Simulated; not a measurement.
## Run report: CsAg, single-point calculation

CsAg (F-43m, 2 atoms in the cell), computed with DFT PBE, scalar-relativistic, plane waves, PAW, no spin polarisation.

The structure was made by swapping elements on the sites of another compound; it need not be a known phase. It belongs to a series of runs on one base structure; here: zinc blende type (F-43m, No. 216). Figures and captions count atoms from 1; the log counts them from 0 in places.

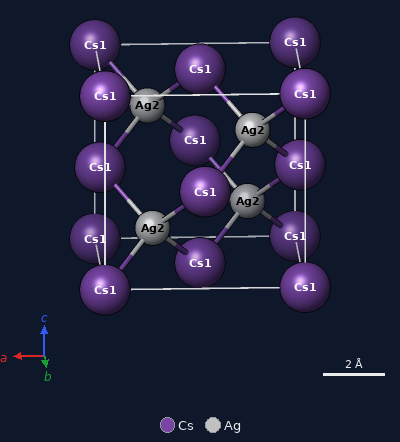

Fig. 1: The structure as given in the input (ball-and-stick view of the cell 4 times as large as that of the calculation, set on its symmetry axes, seen at an oblique angle; atoms are numbered from 1 in the order of the input). Near neighbours in the crystal (not all of them lie inside the picture): Cs has 4 Ag at 2.87 Å; Ag has 4 Cs at 2.87 Å.

**Results in brief**

| quantity | value |
| --- | --- |
| outcome | converged |
| space group (tolerance 0.01 Å) | F-43m (216) |
| electrons treated | 28 |
| free energy | −13258.9774 eV |
| Fermi energy | 8.479 eV |
| gap on the k-point mesh | 0.21 eV |
| pressure | 14.56 GPa |
| largest force (length of the vector) | under 0.001 eV/Å |
| hardware | 1 thread of Arm Neoverse V2, 24 GiB of memory available, shared host |
| wall time | 1.8 s |
| peak memory | 0.32 GiB |

**Remarks**

The cell is under a pressure of 14.6 GPa at this level, so it is not at its equilibrium volume.

**Input**
```yaml
crystal:
  lattice:
    - [0.0, 3.3112531152, 3.3112531152]
    - [3.3112531152, 0.0, 3.3112531152]
    - [3.3112531152, 3.3112531152, 0.0]
  atoms:
    - { symbol: Cs, position: [0.0, 0.0, 0.0] }
    - { symbol: Ag, position: [0.75, 0.75, 0.75] }
basis:
  ecutwfc: 420
kpoints:
  mp_grid: { grid: [6, 6, 6] }
hamiltonian:
  xc: pbe
scf:
  occupations: { method: gaussian, width: 0.1 }
  lower_state_search: "off"
output:
  forces: true
  stress: true
  eigenvalues: true
```

Command:
```bash
dft run input.yaml --threads 1 --pin off --max-ram 2560MiB --backend cpu --events-out ev --progress --plain --runs-dir out
```

**Log**
```
Engine: dft, aarch64-unknown-linux-gnu
Pseudopotentials: kind: paw
Pseudopotential: Cs, paw, valence charge 9, recommended cutoff 420 eV (normal), Cs.paw
Pseudopotential: Ag, paw, valence charge 19, recommended cutoff 420 eV (normal), Ag.paw
Functional definition: PBE
  parameter kappa = 0.804
  parameter beta = 0.06672455060314922
  exchange = pbe_x(kappa = kappa, mu = beta*pi^2/3)
  correlation = pbe_c(beta = beta)
Crystal: 2 atoms, lattice volume = 72.612 Å³
Basis set: ecut = 420 eV, 1411 PW (Γ), exchange–correlation on 64×64×64 points (8 copies of the dense FFT grid, shifted against one another)
Bands: 18, of which v1, the nominal top of the filled ones, is band 14 counted from 1 (13 counted from 0)
Symmetry: 24 space group operations
Space group: F-43m (ITA 216), of the structure as read, at distance tolerance 4.2e-5 Å
k-points: 16 of 216 (time reversal used)
Non-local potential: Cs, projectors of the file, l = 0: 3, l = 1: 2, l = 2: 2, l = 3: 2
Non-local potential: Ag, projectors of the file, l = 0: 3, l = 1: 2, l = 2: 2, l = 3: 1
PAW form: soft (Blöchl's): semilocal exchange-correlation on the pseudo side does not see the compensation charge
PAW one-centre angular grid: Cs, 194 points (default); XC on 64 Gauss nodes
PAW one-centre angular grid: Ag, 590 points (default); XC on 64 Gauss nodes
Initial density: superposition of atomic densities (neutral atoms: chi_scale 0, normalization atom), corrected by the library's trained network
Initial wavefunctions: pseudopotential atomic-orbital guess
Functional: x = pbe(κ = 0.804, μ = 0.2195149727645171), c = pbe(β = 0.06672455060314922)
SCF iter   1: F=—  HF=-13258.981061 eV  |F-HF|=—  |Δ(HF+E_count)|=         —  Δρ=8.45e-3  dr2=5.65e-2  ethr=1.77e-3  ⟨swp⟩=5.4  Hψ=1427  notcnv=0
preconditioner: auto → none  [insulator: Δε(μ)=0.123 eV  Ē_g=8.881 eV  σ=0.100 eV  W_gap=0.56  n_scr=14 (ndim 8)  ℏωp=18.5 eV  f_vac=0.113  D(μ)=0.40/eV (n_scr^D=0)  ε∞_Penn≈5.3]
SCF iter   2: F=—  HF=-13258.980462 eV  |F-HF|=—  |Δ(HF+E_count)|=   5.99e-4  Δρ=5.97e-3  dr2=2.60e-2  ethr=2.02e-4  ⟨swp⟩=2.9  Hψ=657  notcnv=0
SCF iter   3: F=—  HF=-13258.975120 eV  |F-HF|=—  |Δ(HF+E_count)|=   5.34e-3  Δρ=1.78e-3  dr2=1.85e-3  ethr=9.29e-5  ⟨swp⟩=2.0  Hψ=382  notcnv=0
SCF iter   4: F=—  HF=-13258.977341 eV  |F-HF|=—  |Δ(HF+E_count)|=   2.22e-3  Δρ=2.12e-4  dr2=3.10e-5  ethr=6.60e-6  ⟨swp⟩=2.1  Hψ=509  notcnv=0
SCF iter   5: F=—  HF=-13258.977360 eV  |F-HF|=—  |Δ(HF+E_count)|=   1.97e-5  Δρ=3.32e-5  dr2=4.56e-7  ethr=1.11e-7  ⟨swp⟩=2.1  Hψ=445  notcnv=0
SCF iter   6: F=-13258.977361 eV  HF=-13258.977361 eV  |F-HF|=3.03e-9  |Δ(HF+E_count)|=   1.04e-6  Δρ=9.07e-6  dr2=6.26e-8  ethr=3.57e-10  ⟨swp⟩=7.1  Hψ=1404  notcnv=0
SCF 1 converged in 6 iterations: F = -13258.977361 eV  dr2 = 6.26e-8
  greatest PAW one-centre occupation: 1.000 electrons in one spin orbital (limit 2), on the Ag atom at site 1 (counted from 0), in its partial waves of l = 0
SCF converged after 6 iterations
Free energy (F): -13258.977361 eV
Harris-Foulkes:  -13258.977361 eV  (|F-HF|=3.03e-9)
Internal energy: -13258.976345 eV  (E = F + TS)
E sigma→0 (E₀):  -13258.976853 eV
Entropy (-TS):   -0.001017 eV (-0.508 meV/atom)
Fermi energy:    8.478692 eV
--- Per-component energies (eV) ---
  E_band       = -439.874066
  E_kinetic    = 680.022453
  E_local      = -4001.538740  (includes V_loc(G=0)·N_el)
  E_nonlocal   = 110.021198
  E_hartree    = 1786.014790
  E_xc         = -362.218581
  E_vxc        = -365.406680  (∫ρ·V_xc dr)
  E_paw        = -8969.937072  (= ΣΔE_a)
  E_vpaw       = -435.014435  (= ΣTr[D̂ρ^β])
  E_aug_tail   = 0.000307  (compensation charges beyond the density's cutoff)
  E_ewald      = -2501.340699
  E_smearing   = -0.001017  (= −TS)
  E_closure    = 0.000000  (closes the sum)
  Σ components = -13258.977361   (vs F -13258.977361, Δ=0.00e0)
--- Forces (eV/Å), atoms counted from 1 ---
  atom   1  Cs     0.00000000    -0.00000000    -0.00000000
  atom   2  Ag    -0.00000000     0.00000000     0.00000000
  max |Σ_I F_I| component: 3.52e-16 eV/Å
--- Stress (GPa, compression-positive) ---
       14.564753       0.000000       0.000000
        0.000000      14.564753       0.000000
        0.000000       0.000000      14.564753
  P = ⅓ Tr σ = 14.5648 GPa (145.648 kbar)
--- Band table (eV; the first three rows and the last of 16) ---
  k-point 0: bands = ["-84.1078", "-47.5988", "-47.5988", "-47.5988", "-14.1633", "-1.2574", "-1.2574", "-1.2574", "3.3535", "3.3535", "4.0775", "4.0775", "4.0775", "5.5194", "10.6169", "10.6169", "10.6169", "14.0074"]
  k-point 1: bands = ["-84.1078", "-47.5988", "-47.5988", "-47.5988", "-14.1473", "-1.3931", "-1.2558", "-1.2558", "3.3455", "3.3455", "3.8699", "4.0298", "4.0298", "6.0347", "10.1293", "10.8159", "10.8159", "13.7185"]
  k-point 2: bands = ["-84.1078", "-47.5990", "-47.5988", "-47.5988", "-14.1149", "-1.6364", "-1.2533", "-1.2533", "3.3580", "3.3580", "3.5440", "3.9104", "3.9104", "6.8996", "9.9236", "11.0234", "11.0235", "13.9268"]
  k-point 15: bands = ["-84.1078", "-47.5990", "-47.5989", "-47.5989", "-14.0773", "-1.6778", "-1.4157", "-1.2921", "3.2907", "3.3485", "3.4608", "3.5368", "3.7421", "8.3491", "9.2012", "11.4532", "11.5051", "13.5189"]
```
